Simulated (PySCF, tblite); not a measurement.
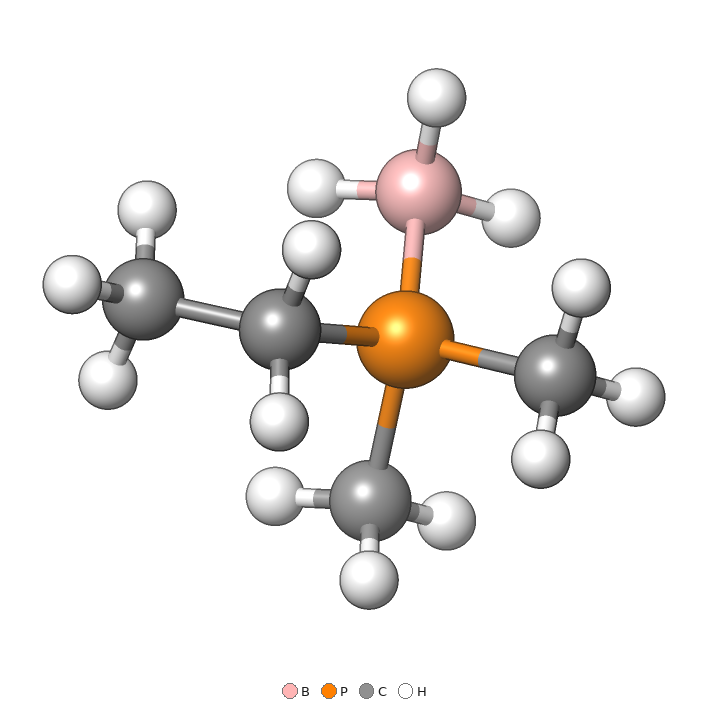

Ball-and-stick drawing of a structure.

The geometry was computed by an optimisation with GFN2-xTB. A GFN2-xTB frequency run at this geometry shows a minimum.

> What is the molecular formula?

C₄H₁₄BP, 20 atoms: 4 carbon, 14 hydrogen, 1 boron and 1 phosphorus.

> Name some functional groups or characteristic bonds that it holds.

Among them: B–H bond.

> What is the point group of this geometry?

C1.

> Give a SMILES string for it.

[BH3-][P+](C)(C)CC

The parts below concern this one geometry. Atoms keep their numbers from picture to picture.

## Geometry

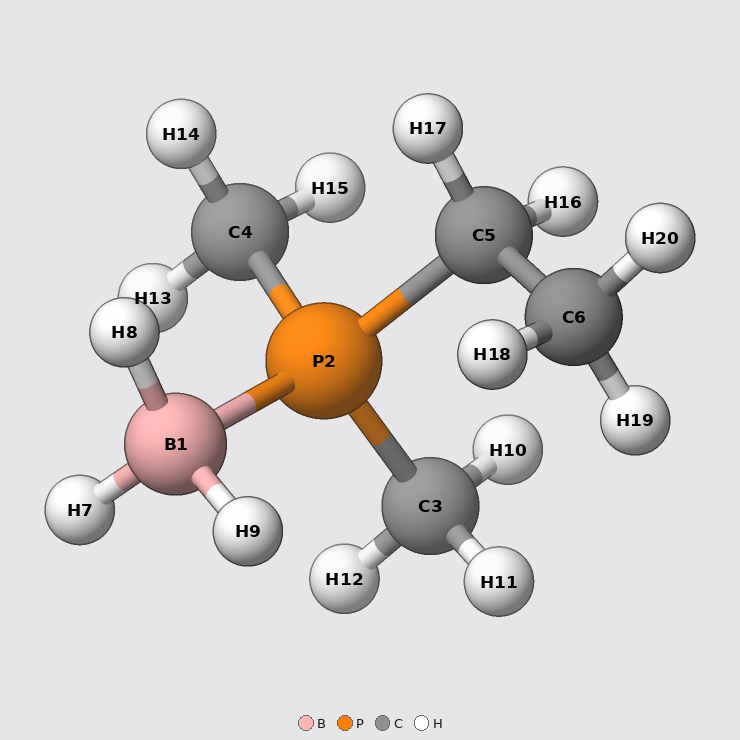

The atoms are numbered. A GFN2-xTB frequency run at this geometry shows a minimum.

List the bonds and their lengths. Leave out bonds to hydrogen.

```json
{"bond": "B1–P2", "length (Å)": "1.922", "order": "single"}
{"bond": "P2–C3", "length (Å)": "1.837", "order": "single"}
{"bond": "P2–C4", "length (Å)": "1.837", "order": "single"}
{"bond": "P2–C5", "length (Å)": "1.849", "order": "single"}
{"bond": "C5–C6", "length (Å)": "1.522", "order": "single"}
```

## NMR shielding

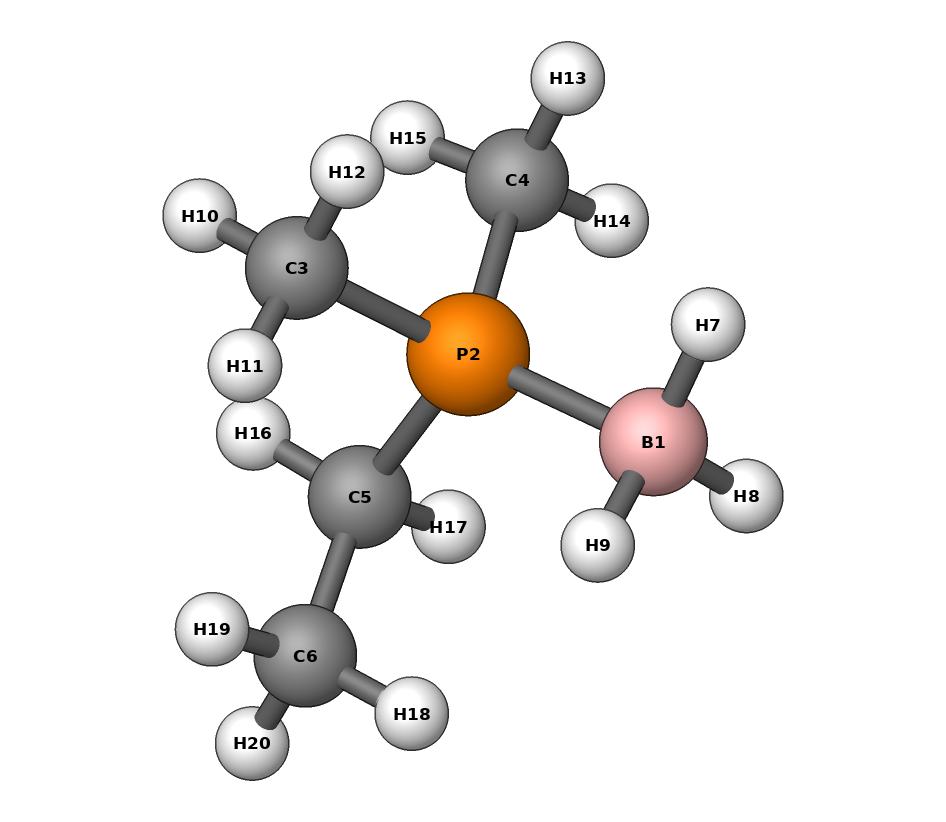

A GFN2-xTB frequency run at this geometry shows a minimum. Level of theory: GIAO PBE0/pcSseg-1 NMR shielding, non-relativistic, gas phase (PySCF 2.14.0). Principal shieldings σ11 ≤ σ22 ≤ σ33, span Ω = σ33 − σ11, skew κ = 3(σiso − σ22)/Ω.

Give the shielding tensors of the P atoms.

```tsv
atom	σ11	σ22	σ33	σiso	Ω	κ
P2	291.5	323.6	366.1	327.1	74.6	0.14
```

Shieldings and span in ppm.

## Electronic properties

A GFN2-xTB frequency run at this geometry shows a minimum. Method: PBE0/pcSseg-1, gas phase (PySCF 2.14.0).

Computed properties:

- dipole moment: 5.02 D
- HOMO energy (Kohn–Sham orbital): −8.08 eV
- LUMO energy (Kohn–Sham orbital): 0.85 eV
- HOMO–LUMO gap: 8.93 eV

## Charges

The questions are on Hirshfeld charges. A GFN2-xTB frequency run at this geometry shows a minimum. Properties computed with PBE0/pcSseg-1, gas phase (PySCF 2.14.0).

> Which atom carries the highest charge (most positive or least negative)?

P2 (0.39 e).

> And the lowest?

B1 (−0.17 e).

List the Hirshfeld charges.

```tsv
atom	value (e)
B1	−0.17
P2	0.39
C3	−0.15
C4	−0.15
C5	−0.10
C6	−0.11
H7	−0.09
H8	−0.09
H9	−0.09
H10	0.05
H11	0.06
H12	0.06
H13	0.06
H14	0.06
H15	0.05
H16	0.04
H17	0.05
H18	0.05
H19	0.04
H20	0.05
```

The geometry is semi-empirical. Around B, P such bond lengths and angles can be off by a tenth of an ångström or more and by several degrees, and values that hang on the shape move with them.

Wall times with 20 atoms in the input: PBE0/pcSseg-1 NMR shielding in PySCF, 33 s, on one thread of Arm Neoverse V1. The hosts were shared with other jobs, which can slow a run.
